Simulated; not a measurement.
**Band-structure calculation of Cd₂Hg₃O₅**

System: Cd₂Hg₃O₅ (10 atoms in the cell).
Method: DFT LDA, scalar-relativistic, plane waves, PAW, no spin polarisation.

The structure was made by a generator, so it may or may not be a known phase. Figures and captions count atoms from 1; the log counts them from 0 in places.

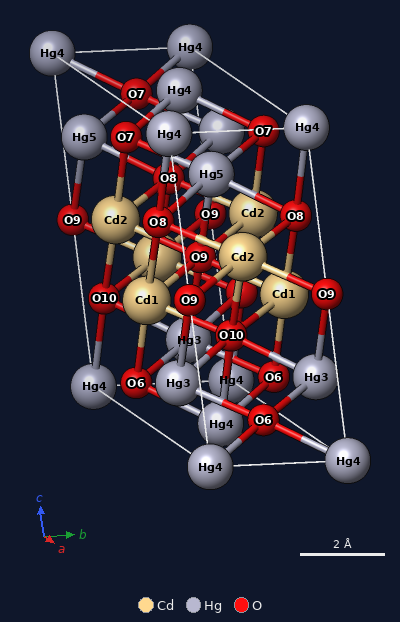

Figure 1. The structure as given in the input (ball-and-stick view of the cell 2 times as large as that of the calculation, set on its symmetry axes, seen slightly off an axis; atoms are numbered from 1 in the order of the input). An atom can appear more than once, as a periodic image.

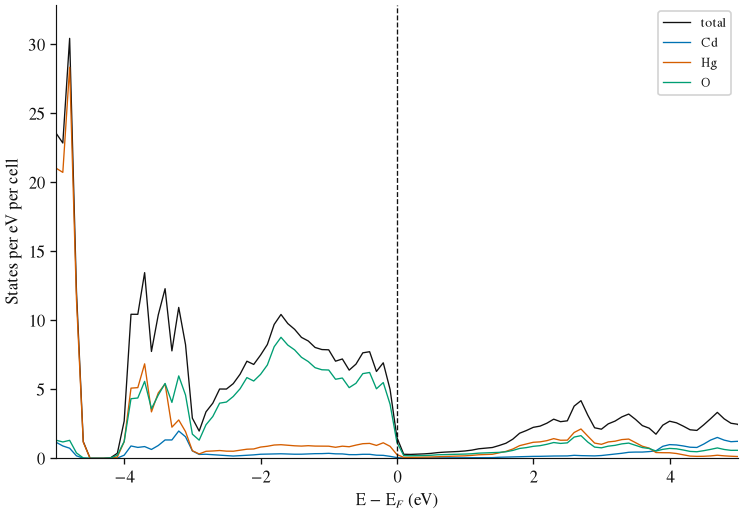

Figure 2. Density of states (projected on Löwdin-orthogonalised atomic shells), with energies from the Fermi level. There are states at the Fermi level: a metal at this level of theory.

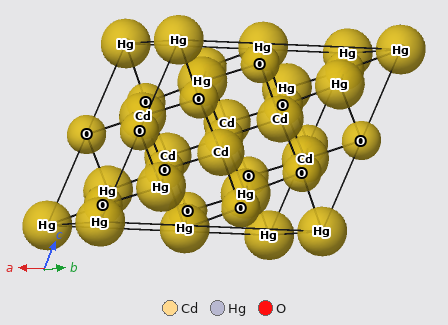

Figure 3. Isosurface of the valence electron density at 0.8 e/Å³ (yellow), seen at an oblique angle. Sticks mark near contacts. The outline is the cell set on symmetry axes. At this value the density breaks into separate islands; it holds about 80 % of the electrons treated as valence (semicore included). It is pinched off along the Cd–O (2.38 Å), Hg–O (2.41 Å), Hg–O (2.47 Å) and Hg–O (2.54 Å) contacts. On the grid the lowest density along these lines, outside the cores, is 0.33 e/Å³ (Cd–O, 2.38 Å), 0.36 e/Å³ (Hg–O, 2.41 Å), 0.32 e/Å³ (Hg–O, 2.47 Å) and 0.28 e/Å³ (Hg–O, 2.54 Å). In a PAW calculation such maps are meaningful between the atoms, not at the nuclei.

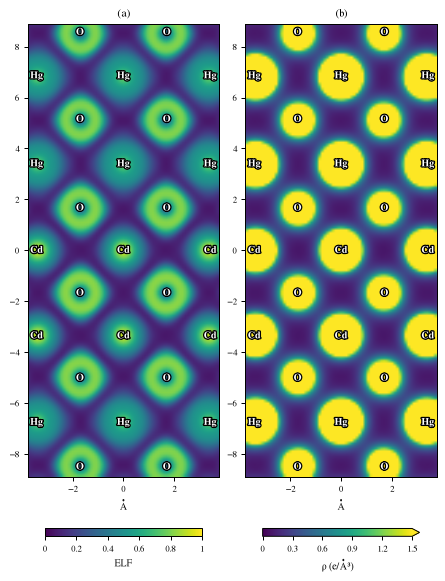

Figure 4. (a) electron localisation function; (b) valence pseudo-density on the (101) plane of the conventional cell. The section cuts through Cd, Hg and O sites. Cd–O (2.39 Å): ρ at the midpoint is about 0.33 e/Å³; the ELF is about 0.10 at the midpoint; no shared pair; the contact is polar. Hg–O (2.44 Å): the density is about 0.37 e/Å³ at the midpoint; the ELF is about 0.15 at the midpoint; no shared pair; the contact is polar. Hg–O (2.44 Å): ρ is about 0.37 e/Å³ halfway; the ELF is about 0.15 at the midpoint (no shared pair; the contact is polar). Away from the nuclei the density in this plane falls to 0.09 e/Å³ at its lowest. The strong features right at Cd and Hg lie inside the PAW spheres (semicore, d or f shells) and say nothing about bonding.

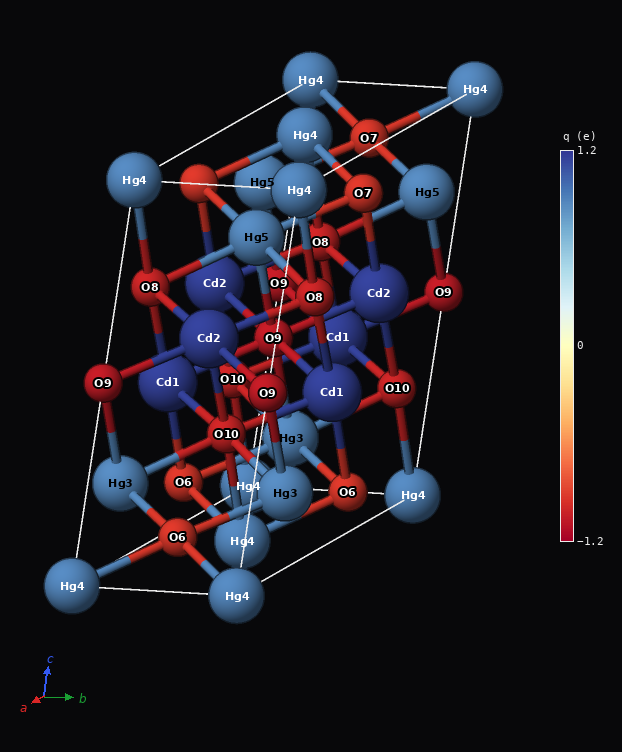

Figure 5. Bader charges, as the colour of each atom (ball-and-stick view of the cell 2 times as large as that of the calculation, set on its symmetry axes, seen slightly off an axis; atoms are numbered from 1 in the order of the input). By element: Cd +1.15, Hg +0.87 to +0.88 and O −1.05 to −0.93 e.

The input that produced these results follows, with the program's output.

## The input
```yaml
crystal:
  lattice:
    - [5.6761709785, -1.7044384969, 0.0102843777]
    - [5.6761709785, 1.7044384969, 0.0102843777]
    - [-4.0280680585, 0.0, 7.4268679873]
  atoms:
    - { symbol: Cd, position: [0.5989882007, 0.5989882007, 0.4025822744] }
    - { symbol: Cd, position: [0.4010117993, 0.4010117993, 0.5974177256] }
    - { symbol: Hg, position: [0.7975054772, 0.7975054772, 0.2027024247] }
    - { symbol: Hg, position: [0.0, 0.0, 0.0] }
    - { symbol: Hg, position: [0.2024945228, 0.2024945228, 0.7972975753] }
    - { symbol: O, position: [0.4055243609, 0.4055243609, 0.1084366428] }
    - { symbol: O, position: [0.5944756391, 0.5944756391, 0.8915633572] }
    - { symbol: O, position: [0.7984725644, 0.7984725644, 0.686881833] }
    - { symbol: O, position: [0.0, 0.0, 0.5] }
    - { symbol: O, position: [0.2015274356, 0.2015274356, 0.313118167] }
basis:
  ecutwfc: 420
kpoints:
  mp_grid: { grid: [12, 12, 6] }
  band_path:
    path:
      - [[0.0, 0.0, 0.0], [-0.27911563, 0.27911563, 0.0]]
      - [[-0.72088437, -0.27911563, 0.0], [-0.5, -0.5, 0.0], [0.0, 0.0, 0.0], [-0.5, -0.5, 0.5], [-0.73947337, -0.26052663, 0.5]]
      - [[-0.26052663, 0.26052663, 0.5], [0.0, 0.0, 0.5], [0.0, 0.0, 0.0]]
      - [[-0.5, 0.0, 0.5], [0.0, 0.0, 0.0], [-0.5, 0.0, 0.0]]
    npoints: 14
hamiltonian:
  xc: lda
scf:
  occupations: { method: gaussian, width: 0.1 }
  n_extra_bands: 25
output:
  forces: true
  stress: true
  eigenvalues: true
  populations: true
  dos: { projected: true, de: 0.02, nscf_kmesh: { grid: [15, 15, 8] } }
  bader: true
  write_density: true
  write_potential: true
  elf: true
  volumetric_format: npy
```

Command:
```bash
dft run input.yaml --threads 4 --pin off --max-ram 8192MiB --backend cpu --events-out ev --progress --plain --runs-dir out
```

## What the program printed
```
scf.n_extra_bands = 25 over 65 filled bands (N_el = 130.0): the run solves 90 bands
Engine: dft, x86_64-unknown-linux-gnu
Pseudopotentials: kind: paw
Pseudopotential: Cd, paw, valence charge 20, recommended cutoff 420 eV (normal), Cd.paw
Pseudopotential: Hg, paw, valence charge 20, recommended cutoff 420 eV (normal), Hg.paw
Pseudopotential: O, paw, valence charge 6, recommended cutoff 420 eV (normal), O.paw
Functional definition: SPW92
  exchange = slater_x
  correlation = pw_c
Crystal: 10 atoms, lattice volume = 143.846 Å³
Basis set: ecut = 420 eV, 2811 PW (Γ)
Bands: 90, of which v1, the nominal top of the filled ones, is band 65 counted from 1 (64 counted from 0)
Symmetry: 4 space group operations
Space group: C2/m (ITA 12), of the structure as read, at distance tolerance 5.2e-5 Å
k-points: 242 of 864
Non-local potential: Cd, projectors of the file, l = 0: 3, l = 1: 2, l = 2: 2, l = 3: 1
Non-local potential: Hg, projectors of the file, l = 0: 3, l = 1: 2, l = 2: 2, l = 3: 1
Non-local potential: O, projectors of the file, l = 0: 2, l = 1: 2, l = 2: 1
PAW form: soft (Blöchl's): semilocal exchange-correlation on the pseudo side does not see the compensation charge
PAW frozen core: Cd, regenerated for the run's functional, and the local potential with it (the file was generated under x = pbe(κ = 0.804, μ = 0.2195149727645171), c = pbe(β = 0.06672455060314922))
PAW frozen core: Hg, regenerated for the run's functional, and the local potential with it (the file was generated under x = pbe(κ = 0.804, μ = 0.2195149727645171), c = pbe(β = 0.06672455060314922))
PAW frozen core: O, regenerated for the run's functional, and the local potential with it (the file was generated under x = pbe(κ = 0.804, μ = 0.2195149727645171), c = pbe(β = 0.06672455060314922))
PAW one-centre angular grid: Cd, 590 points (default); XC on 64 Gauss nodes
PAW one-centre angular grid: Hg, 590 points (default); XC on 64 Gauss nodes
PAW one-centre angular grid: O, 110 points (default); XC on 64 Gauss nodes
Initial density: superposition of atomic densities (neutral atoms: chi_scale 0, normalization atom), corrected by the library's trained network
Initial wavefunctions: pseudopotential atomic-orbital guess
Functional: x = slater, c = lda
SCF iter   1: F=—  HF=-59571.735811 eV  |F-HF|=—  |Δ(HF+E_count)|=         —  Δρ=1.81e-2  dr2=4.27e-1  ethr=1.77e-3  ⟨swp⟩=5.0  Hψ=74804  notcnv=0  defer=1909
preconditioner: auto → Kerker (q_TF=auto, 2.683 Å⁻¹)  [metal: Δε(μ)=0.002 eV  Ē_g=15.354 eV  σ=0.100 eV  W_gap=0.01  n_scr=54 (ndim 8)  ℏωp=29.4 eV  f_vac=0.003  D(μ)=2.30/eV (n_scr^D=10)]
SCF iter   2: F=—  HF=-59571.656680 eV  |F-HF|=—  |Δ(HF+E_count)|=   7.91e-2  Δρ=8.98e-3  dr2=1.22e-1  ethr=3.28e-4  ⟨swp⟩=2.0  Hψ=26050  notcnv=0  defer=3149
SCF iter   3: F=—  HF=-59571.627505 eV  |F-HF|=—  |Δ(HF+E_count)|=   2.92e-2  Δρ=1.34e-3  dr2=3.36e-3  ethr=9.35e-5  ⟨swp⟩=2.2  Hψ=27230  notcnv=0  defer=3149
SCF iter   4: F=—  HF=-59571.626938 eV  |F-HF|=—  |Δ(HF+E_count)|=   5.68e-4  Δρ=4.51e-4  dr2=8.49e-4  ethr=2.59e-6  ⟨swp⟩=1.3  Hψ=18851  notcnv=0  defer=3149
SCF iter   5: F=—  HF=-59571.626827 eV  |F-HF|=—  |Δ(HF+E_count)|=   1.11e-4  Δρ=1.67e-4  dr2=2.20e-4  ethr=6.53e-7  ⟨swp⟩=2.6  Hψ=26936  notcnv=0  defer=3149
SCF iter   6: F=—  HF=-59571.626789 eV  |F-HF|=—  |Δ(HF+E_count)|=   3.78e-5  Δρ=7.15e-5  dr2=3.73e-5  ethr=1.69e-7  ⟨swp⟩=2.1  Hψ=22544  notcnv=0  defer=3149
SCF iter   7: F=—  HF=-59571.626639 eV  |F-HF|=—  |Δ(HF+E_count)|=   1.50e-4  Δρ=3.35e-5  dr2=2.73e-6  ethr=2.87e-8  ⟨swp⟩=2.0  Hψ=20713  notcnv=0  defer=3203
SCF iter   8: F=—  HF=-59571.626638 eV  |F-HF|=—  |Δ(HF+E_count)|=   2.13e-7  Δρ=8.81e-6  dr2=1.11e-7  ethr=2.10e-9  ⟨swp⟩=2.0  Hψ=24451  notcnv=0  defer=3222
SCF iter   9: F=-59571.626638 eV  HF=-59571.626638 eV  |F-HF|=1.43e-9  |Δ(HF+E_count)|=   2.07e-8  Δρ=2.15e-6  dr2=5.10e-9  ethr=7.69e-11  ⟨swp⟩=15.5  Hψ=154364  notcnv=0
SCF 1 converged in 9 iterations: F = -59571.626638 eV  dr2 = 5.10e-9
  greatest PAW one-centre occupation: 1.000 electrons in one spin orbital (limit 2), on the Cd atom at site 1 (counted from 0), in its partial waves of l = 0
NSCF: frozen V_eff on 130 k-points
NSCF: frozen V_eff on 488 k-points
SCF converged after 9 iterations
Free energy (F): -59571.626638 eV
Harris-Foulkes:  -59571.626638 eV  (|F-HF|=1.43e-9)
Internal energy: -59571.615494 eV  (E = F + TS)
E sigma→0 (E₀):  -59571.621066 eV
Entropy (-TS):   -0.011144 eV (-1.114 meV/atom)
Fermi energy:    11.820109 eV
--- Per-component energies (eV) ---
  E_band       = -1921.133267
  E_kinetic    = 3669.134435
  E_local      = -14424.707018  (includes V_loc(G=0)·N_el)
  E_nonlocal   = 585.399530
  E_hartree    = 6268.511727
  E_xc         = -1359.682985
  E_vxc        = -1680.952154  (∫ρ·V_xc dr)
  E_paw        = -37595.362551  (= ΣΔE_a)
  E_vpaw       = -2607.040472  (= ΣTr[D̂ρ^β])
  E_aug_tail   = 0.014061  (compensation charges beyond the density's cutoff)
  E_ewald      = -16718.668716
  E_core_change = 3.746023  (= ΣΔE_core)
  E_smearing   = -0.011144  (= −TS)
  E_closure    = 0.000000  (closes the sum)
  Σ components = -59571.626638   (vs F -59571.626638, Δ=0.00e0)
--- Forces (eV/Å), atoms counted from 1 ---
  atom   1  Cd     0.01894220     0.00000000     0.01650452
  atom   2  Cd    -0.01894220     0.00000000    -0.01650452
  atom   3  Hg     0.01513931     0.00000000     0.05000755
  atom   4  Hg     0.00000000    -0.00000000     0.00000000
  atom   5  Hg    -0.01513931     0.00000000    -0.05000755
  atom   6  O      0.02082067     0.00000000    -0.00449082
  atom   7  O     -0.02082067     0.00000000     0.00449082
  atom   8  O     -0.03585960     0.00000000    -0.00693708
  atom   9  O     -0.00000000     0.00000000     0.00000000
  atom  10  O      0.03585960     0.00000000     0.00693708
  max |Σ_I F_I| component: 7.81e-18 eV/Å
--- Stress (GPa, compression-positive) ---
      -11.017306       0.000000       0.286513
        0.000000     -11.155129       0.000000
        0.286513       0.000000     -10.565878
  P = ⅓ Tr σ = -10.9128 GPa (-109.128 kbar)
--- Band table (eV; the first three rows and the last of 242) ---
  k-point 0: bands = ["-101.5045", "-101.4694", "-101.4694", "-88.5579", "-88.5576", "-49.8498", "-49.8465", "-49.8325", "-49.8108", "-49.8101", "-49.8092", "-49.8082", "-49.8081", "-49.8043", "-49.7305", "-49.7287", "-49.7230", "-49.7181", "-49.7144", "-49.7138", "-5.2787", "-4.7739", "-4.7376", "-4.5482", "-4.4703", "4.5197", "4.7441", "4.7482", "4.7947", "4.8584", "5.0286", "5.0793", "5.0894", "5.2246", "5.2457", "5.3506", "5.7326", "5.7987", "5.8373", "6.0430", "6.1101", "6.3045", "6.3279", "6.4786", "6.5470", "6.7165", "6.7873", "6.9845", "6.9980", "7.0630", "7.8026", "7.9959", "8.4513", "8.4994", "9.9789", "9.9835", "10.1160", "10.1900", "10.2728", "10.2819", "10.5234", "10.5265", "10.5504", "10.7596", "11.4116", "11.6467", "14.5232", "14.9646", "16.1319", "16.9215", "17.3978", "17.4795", "19.1533", "19.2491", "20.3030", "20.9201", "21.8292", "21.9032", "23.0393", "23.3315", "23.7459", "23.8632", "25.4027", "26.7179", "27.1893", "27.8088", "28.3854", "28.4479", "28.4524", "28.5081"]
  k-point 1: bands = ["-101.5045", "-101.4694", "-101.4694", "-88.5579", "-88.5576", "-49.8498", "-49.8465", "-49.8325", "-49.8108", "-49.8101", "-49.8092", "-49.8082", "-49.8081", "-49.8043", "-49.7305", "-49.7287", "-49.7230", "-49.7181", "-49.7144", "-49.7138", "-5.2558", "-4.8479", "-4.6928", "-4.5469", "-4.4675", "4.4894", "4.7353", "4.7378", "4.7922", "4.8470", "5.0305", "5.0923", "5.1323", "5.2326", "5.2724", "5.3386", "5.7353", "5.8259", "5.8605", "6.0322", "6.1441", "6.2947", "6.3020", "6.4733", "6.5620", "6.7274", "6.7772", "6.9825", "6.9878", "7.0637", "7.8396", "8.0194", "8.4263", "8.5727", "9.4399", "9.5495", "10.1267", "10.1392", "10.3059", "10.4713", "10.6297", "10.6770", "10.8997", "11.0047", "11.2992", "11.7275", "14.1583", "15.1383", "16.0409", "16.4206", "17.4910", "18.0063", "18.6641", "19.8699", "20.1798", "21.0576", "21.6154", "22.5398", "22.9482", "23.3644", "23.6239", "24.1766", "25.1652", "26.7028", "26.8627", "27.2254", "27.3835", "27.6493", "28.4602", "28.7931"]
  k-point 2: bands = ["-101.5045", "-101.4694", "-101.4694", "-88.5579", "-88.5576", "-49.8498", "-49.8465", "-49.8325", "-49.8108", "-49.8102", "-49.8092", "-49.8082", "-49.8081", "-49.8043", "-49.7304", "-49.7287", "-49.7230", "-49.7181", "-49.7144", "-49.7138", "-5.1931", "-4.9541", "-4.6617", "-4.5439", "-4.4626", "4.4241", "4.7062", "4.7257", "4.7788", "4.8985", "5.0340", "5.0909", "5.1555", "5.2527", "5.3126", "5.3744", "5.7199", "5.8824", "5.9025", "6.0717", "6.1680", "6.2460", "6.2702", "6.4630", "6.5724", "6.7593", "6.7807", "6.9358", "6.9922", "7.0653", "7.9243", "8.0934", "8.3835", "8.7005", "8.9935", "9.1487", "9.8343", "10.1506", "10.3122", "10.4243", "10.6519", "10.7526", "11.1120", "11.5047", "11.7565", "11.8221", "13.4777", "15.3071", "15.7497", "16.0194", "17.5846", "18.5168", "18.6483", "19.4905", "20.4970", "21.4892", "22.1859", "22.8201", "23.3322", "23.3697", "23.5954", "24.3687", "24.7318", "25.4672", "26.3660", "26.7394", "27.0689", "27.3207", "28.0216", "28.6498"]
  k-point 241: bands = ["-101.5045", "-101.4694", "-101.4694", "-88.5577", "-88.5577", "-49.8494", "-49.8465", "-49.8328", "-49.8108", "-49.8105", "-49.8091", "-49.8081", "-49.8078", "-49.8044", "-49.7307", "-49.7285", "-49.7215", "-49.7195", "-49.7147", "-49.7135", "-4.9662", "-4.9418", "-4.7862", "-4.6292", "-4.5111", "4.3468", "4.6441", "4.6909", "4.7567", "5.0244", "5.0909", "5.1445", "5.1833", "5.2412", "5.3854", "5.4770", "5.7379", "5.8318", "5.8474", "5.8900", "6.1324", "6.2548", "6.2755", "6.6019", "6.7825", "6.7877", "6.8123", "6.8523", "6.9341", "7.1136", "7.8603", "7.9627", "8.3152", "8.3623", "8.6042", "9.6845", "9.7929", "9.9815", "9.9826", "10.3640", "10.4557", "11.2274", "11.3405", "11.6850", "11.8450", "13.2326", "13.4106", "13.9597", "15.2050", "15.6374", "17.2994", "18.8304", "19.5578", "21.4274", "21.5227", "22.0459", "22.4871", "22.6692", "22.8584", "23.0209", "23.1259", "23.6780", "24.1371", "24.9140", "25.1526", "25.1982", "25.5960", "27.7420", "27.9113", "28.3839"]
--- Löwdin populations: 10 sites ---
  site symbol       q [e]
     0     Cd     18.6731
     1     Cd     18.6731
     2     Hg     18.8469
     3     Hg     18.8423
     4     Hg     18.8469
     5      O      7.0042
     6      O      7.0042
     7      O      7.0597
     8      O      7.0868
     9      O      7.0597
  spilling = 0.006947 (of n_electrons = 130.000000)
--- Bader charges: 10 sites ---
  site symbol  charge [e]  shift [e]
     0     Cd      1.1518     0.0026
     1     Cd      1.1518     0.0026
     2     Hg      0.8705     0.0010
     3     Hg      0.8766     0.0012
     4     Hg      0.8705     0.0010
     5      O     -0.9263     0.0013
     6      O     -0.9263     0.0013
     7      O     -1.0088     0.0018
     8      O     -1.0509     0.0019
     9      O     -1.0088     0.0018
  estimated error of the sums over rays = 4.5e-4 e
```

## File populations.tsv
```
# site	symbol	l	j	q
# orbitals = lowdin
# n_electrons = 130.000000
# spilling = 0.006947
0	Cd	0_4S	-	1.998263
0	Cd	0_5S	-	0.695849
0	Cd	1_4P	-	5.999075
0	Cd	2_4D	-	9.979919
1	Cd	0_4S	-	1.998263
1	Cd	0_5S	-	0.695849
1	Cd	1_4P	-	5.999075
1	Cd	2_4D	-	9.979919
2	Hg	0_5S	-	1.996377
2	Hg	0_6S	-	0.890311
2	Hg	1_5P	-	5.998809
2	Hg	2_5D	-	9.961452
3	Hg	0_5S	-	1.996428
3	Hg	0_6S	-	0.892552
3	Hg	1_5P	-	5.998866
3	Hg	2_5D	-	9.954474
4	Hg	0_5S	-	1.996377
4	Hg	0_6S	-	0.890311
4	Hg	1_5P	-	5.998809
4	Hg	2_5D	-	9.961452
5	O	0_2S	-	1.950427
5	O	1_2P	-	5.053768
6	O	0_2S	-	1.950427
6	O	1_2P	-	5.053768
7	O	0_2S	-	1.939346
7	O	1_2P	-	5.120332
8	O	0_2S	-	1.934599
8	O	1_2P	-	5.152152
9	O	0_2S	-	1.939346
9	O	1_2P	-	5.120332
```

## Results in brief

- outcome: converged
- space group (tolerance 0.01 Å): C2/m (12)
- electrons treated: 130
- free energy: −59571.6266 eV
- Fermi energy: 11.820 eV
- gap on the k-point mesh: none (metallic)
- pressure: −10.91 GPa
- largest force (length of the vector): 0.052 eV/Å
- hardware: 4 threads of Intel Xeon @ 2.50GHz (Skylake/Cascade Lake), 189 GiB of memory available, shared host
- wall time: 4.9 min (CPU time 19 min)
- peak memory: 3.6 GiB

## Notes

Spin–orbit coupling is left out, which matters for Hg. The cell is under a tension of 10.9 GPa at this level, so it is not at its equilibrium volume.
